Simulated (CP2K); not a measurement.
# A CP2K job on C2H7BFN (SMILES CBC(N)F)

Aim: energy and forces of C2H7BFN.

The results are computed with CP2K 2026.2.

5 further runs of the same task are left out: 1 that didn't finish, 4 set aside as unsound or not needed.

**1. The structure to begin with**

C2H7BFN: 12 atoms, total charge 0, spin state singlet. As SMILES, `CBC(N)F`. The coordinates come from a GFN2-xTB relaxation. This is one conformer, not always the lowest.

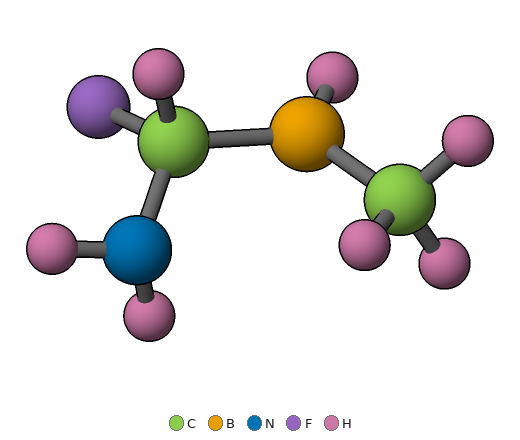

The structure, seen from a chosen angle (carbon green, boron amber, nitrogen blue, fluorine purple, hydrogen pink).

**2. The job**

Contents of job.inp:

```
&GLOBAL
  PROJECT job
  RUNTYPE ENERGY_FORCE
  PRINT_LEVEL MEDIUM
&END GLOBAL

&FORCE_EVAL
  METHOD Quickstep
  &DFT
    ! Quickstep
    &QS
      METHOD XTB
      EPS_DEFAULT 1.0E-10
      &XTB
        GFN_TYPE 1
        CHECK_ATOMIC_CHARGES F
      &END XTB
    &END QS
    ! cluster boundary conditions
    &POISSON
      PERIODIC NONE
      POISSON_SOLVER ANALYTIC
    &END POISSON
    ! self-consistent field
    &SCF
      SCF_GUESS ATOMIC
      EPS_SCF 1.0E-07
      MAX_SCF 50
      &OT
        MINIMIZER DIIS
        PRECONDITIONER FULL_ALL
      &END OT
      &OUTER_SCF
        EPS_SCF 1.0E-07
        MAX_SCF 8
      &END OUTER_SCF
    &END SCF
    ! extra output
    &PRINT
      &MOMENTS
        PERIODIC F
        REFERENCE COM
        MAX_MOMENT 1
      &END MOMENTS
      &MO_CUBES
        NLUMO 5
        NHOMO -1
        WRITE_CUBE F
      &END MO_CUBES
      &HIRSHFELD OFF
      &END HIRSHFELD
    &END PRINT
  &END DFT
  ! atoms, cell and kinds
  &SUBSYS
    &CELL
      ABC 16.4 15.2 16.2
      PERIODIC NONE
    &END CELL
    &COORD
      C     -1.464180    -0.558260     0.612260
      B     -0.123380     0.168660     0.946990
      C      0.806230     0.672810    -0.241270
      N      0.836530    -0.155040    -1.397450
      F      2.136580     0.951960     0.209440
      H     -2.308810    -0.069300     1.096560
      H     -1.446770    -1.567880     1.023560
      H     -1.673360    -0.634850    -0.450890
      H      0.207740     0.376000     2.047490
      H      0.438280     1.669760    -0.543970
      H      1.166750    -1.087040    -1.175950
      H      1.424390     0.233190    -2.126760
    &END COORD
    &TOPOLOGY
      &CENTER_COORDINATES
      &END CENTER_COORDINATES
    &END TOPOLOGY
  &END SUBSYS
  ! extra output
  &PRINT
    &FORCES ON
    &END FORCES
  &END PRINT
&END FORCE_EVAL
```

Run with:

```console
$ OMP_NUM_THREADS=1 cp2k.psmp -i job.inp > job.out 2>&1
```

The log of the run:

```text
Possible matches for unknown keyword

 RUNTYPE

   keyword RUN_TYPE in section %__ROOT__%GLOBAL score:  109
   enum RTP in section %__ROOT__%GLOBAL for keyword RUN_TYPE score:  106
   enum AUTO in section %__ROOT__%GLOBAL for keyword ELPA_KERNEL score:  105
   enum NONE in section %__ROOT__%GLOBAL for keyword RUN_TYPE score:  105
   enum PINT in section %__ROOT__%GLOBAL for keyword RUN_TYPE score:  105

 *******************************************************************************
 *   ___                                                                       *
 *  /   \                                                                      *
 * [ABORT]                                                                     *
 *  \___/           found an unknown keyword RUNTYPE in section GLOBAL         *
 *    |                                                                        *
 *  O/|                                                                        *
 * /| |                                                                        *
 * / \                                               input/input_parsing.F:253 *
 *******************************************************************************

 ===== Routine Calling Stack =====

            3 section_vals_parse
            2 section_vals_parse
            1 read_input

Program received signal SIGABRT: Process abort signal.

Backtrace for this error:
#0  0x521c016df957 in ???
#1  0x521c21f94cac in __pthread_kill_implementation
#2  0x521c21f3bfb7 in raise
#3  0x521c21f25d37 in abort
#4  0x521c01db2d83 in ???
#5  0x521c01db4297 in ???
#6  0x521c01f242b7 in ???
#7  0x521c01f238f7 in ???
#8  0x521c017f9807 in ???
#9  0x521c02064e8b in ???
#10  0x521c02069d0b in ???
#11  0x521c01780db3 in ???
#12  0x521c0177ef13 in ???
#13  0x521c21f26573 in __libc_start_call_main
#14  0x521c21f26657 in __libc_start_main_impl
#15  0x521c0177f06f in ???
#16  0xffffffffffffffff in ???
```

Run time: 0.3 s. Hardware: 1 thread of Arm Neoverse V1, shared host.

**3. What went wrong**

The input was rejected.

The telling line is `Possible matches for unknown keyword`. What is wrong: the input text is malformed or holds a word that the program doesn't know.
